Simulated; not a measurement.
**What other settings do to the phonons of WS2 monolayer (2H)**

Aim: a phonon run on WS2 monolayer (2H) at the usual settings, then tests of other inputs against it.

Calculated with an electronic-structure code; DFT PBEsol, scalar-relativistic, plane waves, PAW.

**1. Starting point**

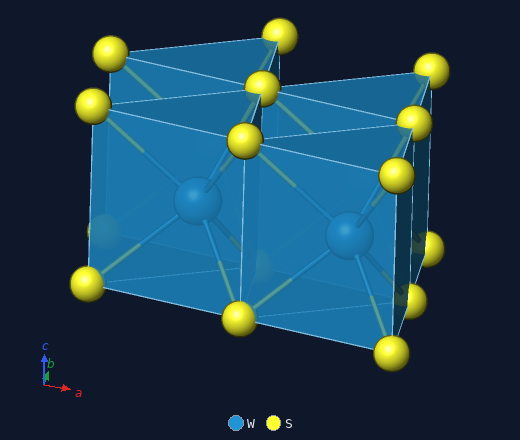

The cell as given, slightly off an axis (tungsten blue, sulfur yellow). 2×2×1 cells are drawn. Some periodic images of atoms are drawn too.

The cell holds 3 atoms: 1 W and 2 S. Cell: a = 3.146 Å, b = 3.146 Å, c = 30.000 Å, α = 90.0°, β = 90.0°, γ = 120.0°. Vacuum lies along c.

**2. Linear response at the zone centre**

The cell comes from relaxations at this level that are not shown. The zone centre comes first: it holds the modes that light can see, as far as symmetry allows. The response to a homogeneous field gives the Born charges and the dielectric tensor, and its change with displacement the Raman tensors.

input.yaml

```yaml
crystal:
  lattice:
    - [3.1456668294, 0.0, 0.0]
    - [-1.5728334147, 2.7242273861, 0.0]
    - [0.0, 0.0, 30.0]
  atoms:
    - { symbol: W, position: [0.3333333333, 0.6666666667, 0.3333333333] }
    - { symbol: S, position: [0.6666666667, 0.3333333333, 0.3855613027] }
    - { symbol: S, position: [0.6666666667, 0.3333333333, 0.281105364] }
  periodic: [true, true, false]
kpoints:
  mp_grid: { grid: [12, 12, 1] }
hamiltonian:
  xc: pbesol
scf:
  occupations: { method: fixed }
output:
  eigenvalues: true
phonons:
  method: dfpt
  dielectric: true
  raman: true
```

Run with:

```
$ dft run input.yaml --threads 8 --pin off --max-ram 14336MiB --backend cpu --events-out ev --progress --plain --runs-dir out
```

Numbers of over 12 decimals in the logs are rounded to 6 here.

The log of the run:

```text
Warning: phonons.dielectric: true without phonons.rigid_motions: the static dielectric tensor ε⁰ will be withheld (ε∞, Z* and the rows of modes are given); for a crystal or a slab, whose only rigid motions are the translations, set phonons.rigid_motions: translations
Engine: dft, aarch64-unknown-linux-gnu
Pseudopotentials: kind: paw
Pseudopotential: W, paw, valence charge 14, recommended cutoff 420 eV (normal), W.paw
Pseudopotential: S, paw, valence charge 6, recommended cutoff 420 eV (normal), S.paw
Functional definition: PBEsol
  exchange = pbesol_x
  correlation = pbesol_c
Crystal: 3 atoms, lattice volume = 257.085 Å³
Basis set: ecut = 420 eV, 4961 PW (Γ), exchange–correlation on 48×48×432 points (8 copies of the dense FFT grid, shifted against one another)
Bands: 17, of which v1, the nominal top of the filled ones, is band 13 counted from 1 (12 counted from 0)
Symmetry: 12 space group operations
k-points: 43 of 144 (irreducible under 2 space group operations, time reversal used)
Non-local potential: W, projectors of the file, l = 0: 3, l = 1: 2, l = 2: 2, l = 3: 1
Non-local potential: S, projectors of the file, l = 0: 2, l = 1: 2, l = 2: 2
PAW form: soft (Blöchl's): semilocal exchange-correlation on the pseudo side does not see the compensation charge
PAW frozen core: W, regenerated for the run's functional, and the local potential with it (the file was generated under x = pbe(κ = 0.804, μ = 0.219515), c = pbe(β = 0.066725))
PAW frozen core: S, regenerated for the run's functional, and the local potential with it (the file was generated under x = pbe(κ = 0.804, μ = 0.219515), c = pbe(β = 0.066725))
PAW one-centre angular grid: W, 590 points (default); XC on 64 Gauss nodes
PAW one-centre angular grid: S, 110 points (default); XC on 64 Gauss nodes
Initial density: superposition of atomic densities (neutral atoms: chi_scale 0, normalization atom), corrected by the library's trained network
Initial wavefunctions: pseudopotential atomic-orbital guess
Functional: x = pbesol(κ = 0.804, μ = 0.123457), c = pbesol(β = 0.046)
SCF iter   1: F=—  HF=-12029.063177 eV  |F-HF|=—  |Δ(HF+E_count)|=         —  Δρ=4.38e-3  dr2=1.17e-1  ethr=1.77e-3  ⟨swp⟩=8.2  Hψ=5093  notcnv=0  defer=81
preconditioner: auto → none  [insulator: Δε(μ)=1.917 eV  Ē_g=8.788 eV  n_scr=16 (ndim 8)  ℏωp=9.8 eV  f_vac=0.765  ε∞_Penn≈2.3]
SCF iter   2: F=—  HF=-12029.116033 eV  |F-HF|=—  |Δ(HF+E_count)|=   5.29e-2  Δρ=6.44e-3  dr2=4.02e-1  ethr=4.52e-4  ⟨swp⟩=5.1  Hψ=2329  notcnv=0  defer=82  recentre
SCF iter   3: F=—  HF=-12029.050936 eV  |F-HF|=—  |Δ(HF+E_count)|=   6.51e-2  Δρ=1.54e-3  dr2=4.10e-3  ethr=4.52e-4  ⟨swp⟩=4.5  Hψ=1514  notcnv=0  defer=86
SCF iter   4: F=—  HF=-12029.054486 eV  |F-HF|=—  |Δ(HF+E_count)|=   3.55e-3  Δρ=4.30e-4  dr2=3.22e-4  ethr=1.58e-5  ⟨swp⟩=4.1  Hψ=2249  notcnv=0  defer=86
SCF iter   5: F=—  HF=-12029.054612 eV  |F-HF|=—  |Δ(HF+E_count)|=   1.26e-4  Δρ=1.86e-4  dr2=4.81e-5  ethr=1.24e-6  ⟨swp⟩=3.3  Hψ=1614  notcnv=0  defer=86
SCF iter   6: F=—  HF=-12029.054644 eV  |F-HF|=—  |Δ(HF+E_count)|=   3.20e-5  Δρ=5.76e-5  dr2=1.03e-5  ethr=1.85e-7  ⟨swp⟩=3.1  Hψ=1612  notcnv=0  defer=86
SCF iter   7: F=—  HF=-12029.054646 eV  |F-HF|=—  |Δ(HF+E_count)|=   2.41e-6  Δρ=2.04e-5  dr2=1.04e-6  ethr=3.95e-8  ⟨swp⟩=3.8  Hψ=1668  notcnv=0  defer=84
SCF iter   8: F=—  HF=-12029.054638 eV  |F-HF|=—  |Δ(HF+E_count)|=   8.02e-6  Δρ=5.58e-6  dr2=7.63e-8  ethr=4.00e-9  ⟨swp⟩=3.4  Hψ=1756  notcnv=0  defer=80
SCF iter   9: F=—  HF=-12029.054638 eV  |F-HF|=—  |Δ(HF+E_count)|=   2.96e-8  Δρ=5.23e-7  dr2=8.37e-10  ethr=2.94e-10  ⟨swp⟩=3.5  Hψ=1724  notcnv=0  defer=80
SCF iter  10: F=-12029.054638 eV  HF=-12029.054638 eV  |F-HF|=6.73e-11  |Δ(HF+E_count)|=  6.24e-10  Δρ=7.44e-8  dr2=9.67e-12  ethr=1.00e-12  ⟨swp⟩=22.3  Hψ=9408  notcnv=0
SCF 1 converged in 10 iterations: F = -12029.054638 eV  dr2 = 9.67e-12
  greatest PAW one-centre occupation: 1.000 electrons in one spin orbital (limit 2), on the W atom at site 0 (counted from 0), in its partial waves of l = 0
DFPT response loops at Γ: preconditioner auto → none (the input reference at scf.mixing.eps_inf says where Resta's filter doesn't serve); β = 0.50; Broyden in place of MSR1
── the response to a field inside a basis, on 18×18×2 k-points: an SCF that follows is theirs, and a resumed run solves both again ──
Bands: 14, of which v1, the nominal top of the filled ones, is band 13 counted from 1 (12 counted from 0)
k-points: 90
Initial density: handed on by an earlier stage of this run
Initial wavefunctions: pseudopotential atomic-orbital guess (no wavefunctions were taken with the density)
Eigensolver: Dense (90 Hₖ)
SCF iter   1: F=—  HF=-12029.048026 eV  |F-HF|=—  |Δ(HF+E_count)|=         —  Δρ=8.67e-5  dr2=3.97e-6  ethr=1.00e-1
preconditioner: auto → none  [insulator: Δε(μ)=1.973 eV  Ē_g=7.893 eV  n_scr=16 (ndim 8)  ℏωp=9.8 eV  f_vac=0.766  ε∞_Penn≈2.5]
SCF iter   2: F=—  HF=-12029.048027 eV  |F-HF|=—  |Δ(HF+E_count)|=   1.27e-6  Δρ=4.25e-5  dr2=1.05e-6  ethr=1.53e-8
SCF iter   3: F=—  HF=-12029.048029 eV  |F-HF|=—  |Δ(HF+E_count)|=   1.43e-6  Δρ=2.49e-5  dr2=6.06e-6  ethr=4.04e-9  recentre
SCF iter   4: F=—  HF=-12029.048028 eV  |F-HF|=—  |Δ(HF+E_count)|=   9.58e-7  Δρ=1.99e-6  dr2=3.66e-9  ethr=4.04e-9
SCF iter   5: F=-12029.048028 eV  HF=-12029.048028 eV  |F-HF|=5.46e-11  |Δ(HF+E_count)|=  8.86e-10  Δρ=2.11e-7  dr2=9.12e-11  ethr=1.41e-11
SCF 1 converged in 5 iterations: F = -12029.048028 eV  dr2 = 9.12e-11
DFPT response loops at Γ: mixed as the last ones told, above
DFPT response loops at Γ: mixed as the last ones told, above
SCF converged after 10 iterations
Free energy (F): -12029.054638 eV
Harris-Foulkes:  -12029.054638 eV  (|F-HF|=6.73e-11)
Internal energy: -12029.054638 eV  (E = F + TS)
E sigma→0 (E₀):  -12029.054638 eV
Fermi energy:    -5.739785 eV
--- Per-component energies (eV) ---
  E_band       = -623.233663
  E_kinetic    = 666.962916
  E_local      = -44893.092082  (includes V_loc(G=0)·N_el)
  E_nonlocal   = 60.299850
  E_hartree    = 22047.444462
  E_xc         = -458.643798
  E_vxc        = -414.870585  (∫ρ·V_xc dr)
  E_paw        = -9604.534722  (= ΣΔE_a)
  E_vpaw       = -137.422591  (= ΣTr[D̂ρ^β])
  E_aug_tail   = -0.000066  (compensation charges beyond the density's cutoff)
  E_ewald      = 20152.163111
  E_core_change = 0.345691  (= ΣΔE_core)
  E_smearing   = -0.000000  (= −TS)
  E_closure    = 0.000000  (closes the sum)
  Σ components = -12029.054638   (vs F -12029.054638, Δ=0.00e0)
--- Band table (eV; the first three rows and the last of 43) ---
  k-point 0: bands = [... 9 lower, -7.9210, -7.3087, -7.3087, -5.8656, -2.7492, -2.7492, -2.5717, -2.5717]
  k-point 1: bands = [... 9 lower, -8.3147, -7.4982, -7.1239, -5.9145, -2.8848, -2.8604, -2.6825, -2.5254]
  k-point 2: bands = [... 9 lower, -8.1453, -7.9378, -7.1262, -6.1607, -3.3443, -2.9205, -2.8559, -2.0154]
  k-point 42: bands = [... 9 lower, -9.3555, -9.1167, -7.6559, -6.3492, -3.2481, -2.3046, -2.2815, -0.4717]
--- Phonons (Γ-DFPT): 4 representative perturbations + reference, on 43 of 144 k-points (Σ response iterations 22) ---
  k mesh reduced under 2 symmetry operations, with k and −k counted as one. Each operation leaves every solved perturbation unchanged. A smaller set is not considered because the run solves the response to a homogeneous field
  ASR residual: 1.257e-4 → 0.000e0 eV/Å²; symmetrization residual: 1.054e-5 eV/Å²
  ASR residual per site (eV/Å²): 1.26e-4 1.09e-4 1.09e-4
  Γ frequencies (cm⁻¹): 0.00 0.00 0.00 295.28 295.28 355.56 355.56 416.16 437.85
  ε∞ (high-frequency dielectric tensor):
        3.584677     0.000000    -0.000000
        0.000000     3.584677    -0.000000
       -0.000000    -0.000000     1.170111
  α∞ (the layer's polarisability for a field applied outside it; Å, Gaussian; ε∞ is over the cell's 30.000 Å):
        6.170462     0.000000    -0.000000
        0.000000     6.170462    -0.000000
       -0.000000    -0.000000     0.406111
  ε⁰ (static dielectric tensor): not given — the deck does not say what the cell's rigid motions are, and on a molecule in a box or a wire the rigid rotations would enter the sum over the modes at Γ. For a crystal or a slab, whose only rigid motions are the translations, set phonons.rigid_motions: translations.
  Born effective charges Z* (e; rows j = field, columns β = displacement):
    site 0:
        -0.64269   -0.00000    0.00000
        -0.00000   -0.64269   -0.00000
         0.00000   -0.00000   -0.06087
    site 1:
         0.32134    0.00000    0.00000
         0.00000    0.32134   -0.00000
        -0.00000   -0.00000    0.03044
    site 2:
         0.32134    0.00000   -0.00000
         0.00000    0.32134    0.00000
        -0.00000    0.00000    0.03044
  Z* charge neutrality: 7.304e-4 e pre-enforcement
  solved inside a basis spanned on kpoints, on 18×18×2 k-points transformed towards the longest dipole: ε∞ is read to err by 1.0e-2, Z* by 1.5e-2 e (field_mesh: kpoints solves on kpoints); Z* is corrected for what the basis lacks
  Raman tensors (in the event stream and the table raman_tensors.tsv): an entry may err by 2.7e-2 Å², one of the second-order susceptibility by 6.8e-3 pm/V (basis, points and sum rule); their sum over the sites missed zero by 5.131e-5 Å² ahead of its enforcement
  optical modes at Γ without the LO–TO term, one row a degenerate level:
      ω (cm⁻¹)  modes    IR ((D/Å)²/amu)  static Raman (Å⁴/amu)  depolarisation
        295.28      2             0.0000                 0.0119           0.750
        355.56      2             0.4009               275.6450           0.750
        416.16      1             0.0000                57.2662           0.093
        437.85      1             0.0018                 0.0000               —
```

Run time: 2.6 min. Hardware: 8 threads of Arm Neoverse V1, shared host; peak memory 3 GiB.

This step gave:

```yaml
gap_on_the_k_mesh: 1.936 eV
sum_rule_residual_before_enforcement: 1.26e-4 eV/Å²
miss_of_the_charge_sum_rule: 7.30e-4 e
estimated_error_of_the_dielectric_tensor: 0.01008
estimated_error_of_the_born_charges: 0.01486 e
point_group: -6m2
area_per_atom: 2.857 Å²
highest_optical_mode_at_the_zone_centre_no_lo_to_term: 437.9 cm⁻¹
lowest_optical_zone_centre_mode: 295.3 cm⁻¹
largest_born_charge_third_of_the_trace: -0.4488 e
```

Without the LO-TO term. Patterns of degenerate modes are one choice out of their space. The modes at Γ (shares of kinetic energy by element, %):

```tsv
mode	frequency (cm⁻¹)	symmetry	W %	S %
1	0.0	acoustic	74	26
2	0.0	acoustic	74	26
3	0.0	acoustic	74	26
4	295.3	E''	0	100
5	295.3	E''	0	100
6	355.6	E'	26	74
7	355.6	E'	26	74
8	416.2	A1'	0	100
9	437.9	A2''	26	74
```

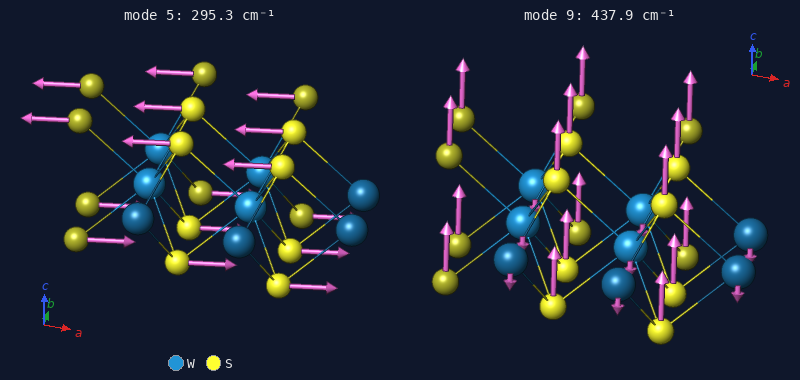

Displacement patterns of modes 5 and 9 at Γ; arrows are exaggerated. 2×2×1 cells are drawn. Some periodic images of atoms are drawn too.

Before it was imposed, the acoustic sum rule was missed by 1.3e-4 eV/Å² and the charge sum rule by 7.3e-4 e. Small misses are needed for a sound result but don't prove that mesh and cutoff are converged. The lowest optical mode is real, 295 cm⁻¹.

**3. Response at finite wavevector**

Stability and thermal properties need the whole zone. Linear response on a 6×6×1 q mesh gives force constants as far as a supercell of that size would, and the tensors from the zone-centre run are typed in so that the long-range dipole term is interpolated apart.

input.yaml, the sections that differ from step 2:

```yaml
phonons:
  method: dfpt
  qmesh: [6, 6, 1]
  temperatures: { t_max: 1000, t_step: 50 }
  qpath:
    path:
      - [0.0, 0.0, 0.0]
      - [0.5, 0.0, 0.0]
      - [0.33333333, 0.33333333, 0.0]
      - [0.0, 0.0, 0.0]
    npoints: 10
  isolated: true
  non_analytic_term:
    high_frequency_dielectric_tensor: [[3.5847, 0.0, 0.0], [0.0, 3.5847, 0.0], [0.0, 0.0, 1.1701]]
    born_effective_charges:
      - { species: W, tensor: [[-0.6427, 0.0, 0.0], [0.0, -0.6427, 0.0], [0.0, 0.0, -0.0609]] }
      - { species: S, tensor: [[0.3213, 0.0, 0.0], [0.0, 0.3213, 0.0], [0.0, 0.0, 0.0304]] }
      - { species: S, tensor: [[0.3213, 0.0, 0.0], [0.0, 0.3213, 0.0], [0.0, 0.0, 0.0304]] }
    source: "zone-centre run at this cell"
# crystal, kpoints, hamiltonian, scf, output: as in step 2
```

The log of the run:

```text
Warning: phonons: the dynamical matrix that this run interpolates holds no multipole term above the dipole-dipole one, and a site of this crystal is no centre of inversion, so its interpolated transverse optical and acoustic branches and sound speeds can stay off near Gamma, and the density of states and the thermodynamics with them. What a run solves at a wave vector of phonons.qpoints, Gamma apart, where the deck admits one, is free of this, and under fd what a larger phonons.supercell samples
[...]
Crystal: 3 atoms, lattice volume = 257.085 Å³
Basis set: ecut = 420 eV, 4961 PW (Γ), exchange–correlation on 48×48×432 points (8 copies of the dense FFT grid, shifted against one another)
Bands: 17, of which v1, the nominal top of the filled ones, is band 13 counted from 1 (12 counted from 0)
Symmetry: 12 space group operations
k-points: 19 of 144 (time reversal used)
[...]
SCF iter   1: F=—  HF=-12029.063171 eV  |F-HF|=—  |Δ(HF+E_count)|=         —  Δρ=4.39e-3  dr2=1.17e-1  ethr=1.77e-3  ⟨swp⟩=8.1  Hψ=2253  notcnv=0  defer=36
[...]
SCF iter  10: F=-12029.054638 eV  HF=-12029.054638 eV  |F-HF|=3.27e-11  |Δ(HF+E_count)|=  7.84e-10  Δρ=6.85e-8  dr2=8.74e-12  ethr=1.00e-12  ⟨swp⟩=18.3  Hψ=4185  notcnv=0
SCF 1 converged in 10 iterations: F = -12029.054638 eV  dr2 = 8.74e-12
[...]
NSCF: frozen V_eff on 19 k-points
[...]
DFPT response loops at q = (0, 0, 0) (fractional): preconditioner auto → none (the input reference at scf.mixing.eps_inf says where Resta's filter doesn't serve); β = 0.50; Broyden in place of MSR1
[...]
SCF converged after 10 iterations
Free energy (F): -12029.054638 eV
[...]
Internal energy: -12029.054638 eV  (E = F + TS)
E sigma→0 (E₀):  -12029.054638 eV
Fermi energy:    -5.739784 eV
[...]
--- Band table (eV; the first three rows and the last of 19) ---
  k-point 0: bands = [... 9 lower, -7.9210, -7.3087, -7.3087, -5.8656, -2.7492, -2.7492, -2.5717, -2.5717]
  k-point 1: bands = [... 9 lower, -8.3147, -7.4982, -7.1239, -5.9145, -2.8848, -2.8604, -2.6825, -2.5254]
  k-point 2: bands = [... 9 lower, -8.1453, -7.9378, -7.1262, -6.1607, -3.3443, -2.9205, -2.8559, -2.0154]
  k-point 18: bands = [... 9 lower, -9.6373, -9.0475, -8.1386, -5.7398, -3.8033, -2.4359, -1.5749, 0.0271]
--- Phonons (Γ-DFPT): 4 representative perturbations + reference (Σ response iterations 19) ---
  ASR residual: 1.005e-4 → 0.000e0 eV/Å²; symmetrization residual: 8.083e-6 eV/Å²
  ASR residual per site (eV/Å²): 6.83e-5 1.00e-4 1.00e-4
  Γ frequencies (cm⁻¹): 0.00 0.00 0.00 295.28 295.28 355.56 355.56 416.16 437.85
--- Phonons (arbitrary-q DFPT): 7 irreducible q on the 6×6×1 mesh ---
  q = [0.0000, 0.0000, 0.0000] (star 1, of the zone-centre solve; hermiticity 4.82e-7, symmetrization 3.40e-13): -0.00 0.00 0.00 295.28 295.28 355.56 355.56 416.16 437.85
  q = [0.0000, 0.1667, 0.0000] (star 6, 6 solved perturbations on 78 of 144 k-point pairs; hermiticity 4.85e-7, symmetrization 1.45e-9): 39.18 69.47 106.35 303.23 316.82 352.31 354.54 412.26 417.09
[...]
q = [0.1667, 0.1667, 0.0000] (star 6, 4 solved perturbations in 444 linear systems a pass and spin channel, the states on 144 of 144 k-point pairs; hermiticity 4.72e-7, symmetrization 2.76e-10): 89.55 118.48 149.05 315.99 339.41 348.45 354.75 386.52 407.44
[...]
sum rule: each row above includes the acoustic sum rule's correction from the zone centre's row sums; it moved no ω² by more than (0.92 cm⁻¹)²
  mesh force constants: q→R imaginary residual 7.78e-19; ASR residual 1.005e-4 → 0.000e0 eV/Å²; symmetrization residual 3.908e-14 eV/Å²
  interpolated dispersion: 31 rows × 9 modes
  density of states and harmonic sums: on the 24×24×1 q-mesh, interpolated from the force constants of a 6×6×1 supercell (with the dipole–dipole term of supplied tensors)
  largest difference from the sums on the solved wave vectors: F 2.72e-2 eV, S 3.39e-5 and C_V 6.73e-6 eV/K
  zero-point energy: 0.156693 eV/cell   skipped modes (ω ≤ 0): 3   left out of the sums: 5.79e-4 of the cell's modes: C_V's classical limit lies that fraction below 3 k_B per atom; for a crystal, a wire or a layer, F and S can be off by more, and a phonons.interpolated_qmesh denser along its periods is the remedy for the sampling
```

Run time: 3.7 min. Hardware: 8 threads; peak memory 1.9 GiB; 28 min of CPU time.

This step gave:

```yaml
sum_rule_residual_before_enforcement: 1.00e-4 eV/Å²
lowest_frequency_on_the_path: 0 cm⁻¹
highest_frequency_on_the_path_or_at_a_solved_wavevector: 437.9 cm⁻¹
mean_frequency: 280.9 cm⁻¹
lowest_mode_on_the_q_mesh_acoustic_modes_at_gamma_apart: 39.18 cm⁻¹
zero_point_energy_per_atom: 52.23 meV
heat_capacity_at_300_k: 21.09 J/(mol atoms K)
vibrational_entropy_at_300_k: 22.99 J/(mol atoms K)
edges_of_the_widest_gap_between_branches_on_path_and_mesh: 183.7, 295.3 cm⁻¹
```

Frequencies (cm⁻¹) solved at each irreducible wavevector; negative means imaginary. Frequencies by wavevector, by row:

```tsv
q in reciprocal lattice units	star	mode 1	mode 2	mode 3	mode 4	mode 5	mode 6	mode 7	mode 8	mode 9
0 0 0	1	0	0	0	295.3	295.3	355.6	355.6	416.2	437.9
0 0.1667 0	6	39.2	69.5	106.3	303.2	316.8	352.3	354.5	412.3	417.1
0 0.3333 0	6	108.8	116.2	165.2	315.6	345.3	347.4	358.8	376.4	407.4
0 -0.5 0	3	130.2	141.8	177.7	320.6	342.3	347.1	366.4	368.6	404.8
0.1667 0.1667 0	6	89.5	118.5	149.1	316	339.4	348.4	354.8	386.5	407.4
0.1667 0.3333 0	12	136	144.7	170.5	330.5	347.3	347.8	360.4	364.5	400
0.3333 0.3333 0	2	143.9	147.1	183.7	337.3	349.2	352	357.1	361.3	392.4
```

Symmetry leaves 7 wavevectors to solve. The lowest mode among them, the acoustic zeros apart, lies at q = (0, 0.167, 0) and is real, 39.2 cm⁻¹.

**4. Test: finite displacements in the unit cell alone**

The change under test: finite displacements in the unit cell alone. Against the base run the input also has no typed dielectric and Born tensors and a cap on SCF iterations.

input.yaml, the sections that differ from step 3:

```yaml
scf:
  occupations: { method: fixed }
  max_iter: 60
phonons:
  method: fd
# crystal, kpoints, hamiltonian, output: as in step 3
```

The log of the run:

```text
Error: invalid value for `phonons.supercell`: required by the finite-displacement method on a deck with neither qmesh nor qpoints — the diagonal repeat sets the real-space truncation of the force constants; set supercell: [n1, n2, n3], or qmesh: [n1, n2, n3] to solve the wavevectors of that mesh each in its own smallest supercell, or method: dfpt for the supercell-free response
```

Wall time 0.01 s (8 threads); peak memory 0.08 GiB.

The input was rejected at the start.

The program's message: “Error: invalid value for `phonons.supercell`: required by the finite-displacement method on a deck with neither qmesh nor qpoints — the diagonal repeat sets the real-space truncation of the force cons …”

The fault put into the input: finite displacements without a supercell.

(Part 1 of 2 ends here.)

[Logs are printed without paths, hosts, clocks, repeated set-up lines and the standing remarks that a program may print on its own settings, such as how far it seeks lower states.]

[Hosts, paths, dates, database ids (printed as entryN), source tags and the programs' standing remarks are cut or masked in the printed files.]
